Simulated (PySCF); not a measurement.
**C$_{7}$H$_{13}$FO: density, localisation and related maps**

Input

```
{"job": {"xc": "PBE0", "basis": "6-31G*", "kind": "nmr", "pop": true}, "charge": 0, "multiplicity": 1}
C      0.701339    -1.220319     0.993146
C      0.455907    -0.207862    -0.124197
C      1.327374     1.031938     0.104882
C      2.773556     0.807155    -0.215693
O      3.249404    -0.183265    -0.695329
C     -1.027023     0.172529    -0.314802
C     -1.859572    -1.019829    -0.786519
C     -1.681828     0.762237     0.932828
F     -1.159301     1.996320     1.247467
H      0.490023    -0.792682     1.970766
H      0.092586    -2.109888     0.859026
H      1.745256    -1.522262     0.976120
H      0.786775    -0.665023    -1.063731
H      0.993673     1.865341    -0.521345
H      1.257575     1.380078     1.137960
H      3.409634     1.683855     0.025022
H     -1.065453     0.943129    -1.094242
H     -1.972226    -1.755284     0.005765
H     -2.852506    -0.694888    -1.089004
H     -1.382076    -1.498366    -1.637399
H     -2.752289     0.919986     0.764383
H     -1.541237     0.126487     1.810810
```

Run with:

```sh
OMP_NUM_THREADS=1 python ens_run.py task.json out
```

Geometry: GFN2-xTB.

All numbers below come from PBE0/6-31G*, SCF density, gas phase, non-relativistic in PySCF 2.14.0.

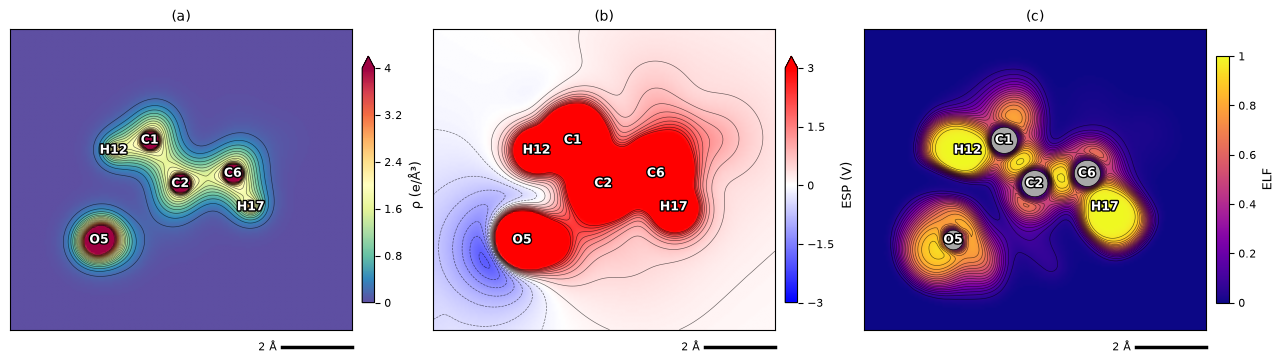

Figure 1. (a) electron density; (b) electrostatic potential; (c) ELF on the plane of atoms C2, C6 and H17. Grey discs cover the atomic cores in the ELF map.

Describe what can be read from this map.

Answer. Atoms in the plane: C, O and H.
C–C (1.53 Å): ρ is about 1.7 e/Å³ halfway; the ELF peaks at about 0.95 between the atoms, as expected for a shared electron pair.
C–H (1.09 Å): ρ is about 2 e/Å³ halfway; the ELF climbs to about 1 towards the hydrogen, as it does in any bond to H (a covalent bond by its length).
C–C (1.54 Å): ρ is about 1.6 e/Å³ halfway; the ELF peaks at about 0.95 between the atoms, as expected for a covalent bond.
The ELF also peaks beside O5, away from the bonds: lone-pair regions.
In this plane, outside the dense part of the molecule, the potential is most negative (−1.9 V) near O5.

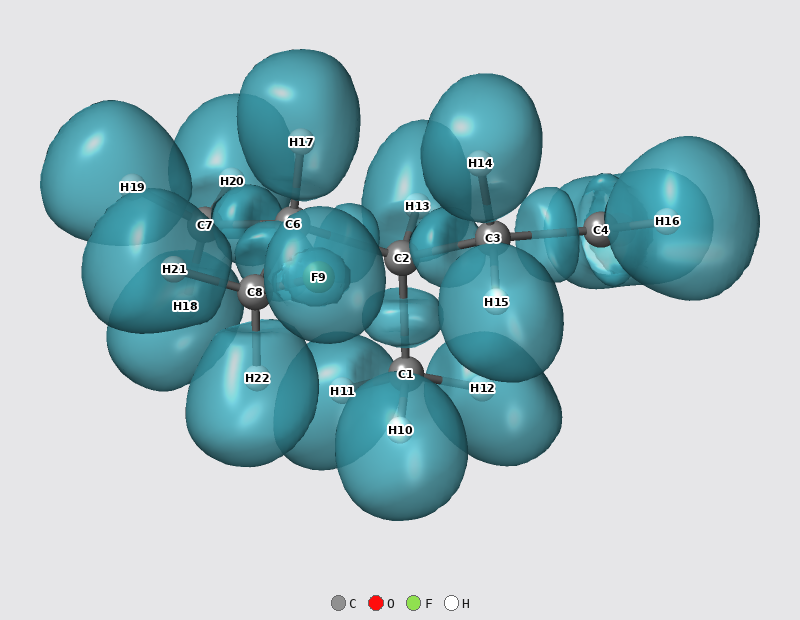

Figure 2. Isosurface of the ELF at 0.75 (cyan), seen from one side. Core shells and regions of very low density are left out.

Where are the electrons localised?

Answer. At this value the surface marks out six regions between bonded C–C atoms (shared pairs), 13 regions around hydrogen nuclei, one region on F in which the atom's valence shell and bonds are merged and one region on O in which the atom's valence shell and bonds are merged.


C–O (1.20 Å): the ELF peaks at about 0.85 between the atoms: a short, multiple covalent bond. C–F (1.38 Å): the ELF peaks at about 0.85 between the atoms, as expected for a polar covalent bond.

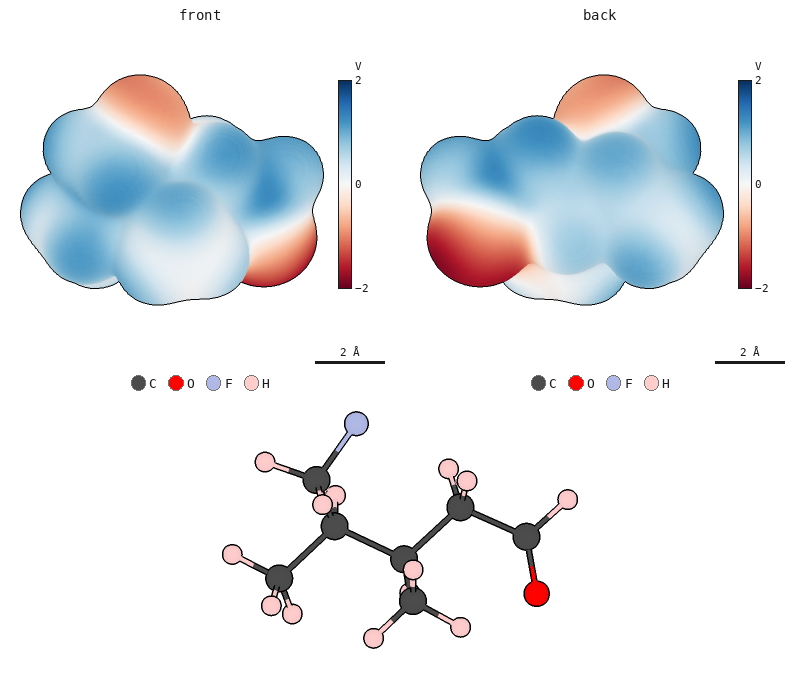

Figure 3. The molecular electrostatic potential painted on the density surface at 0.004 e/bohr³, seen from the front and from behind; the colour scale runs from red (negative) to blue (positive). The bare structure is drawn below in the same view.

Where is the surface potential most negative and most positive?

Answer. The most negative region (about −1.8 V) lies over O5, the most positive (about +1.3 V) over C4, H14 and H21. O5 is a likely acceptor of a hydrogen bond.

Timing: the PBE0/6-31G* NMR shielding run behind this (22 atoms in its input) took 30 s (wall time) on one thread of Arm Neoverse V2, with a peak memory of 0.71 GiB. The host was shared with other jobs.
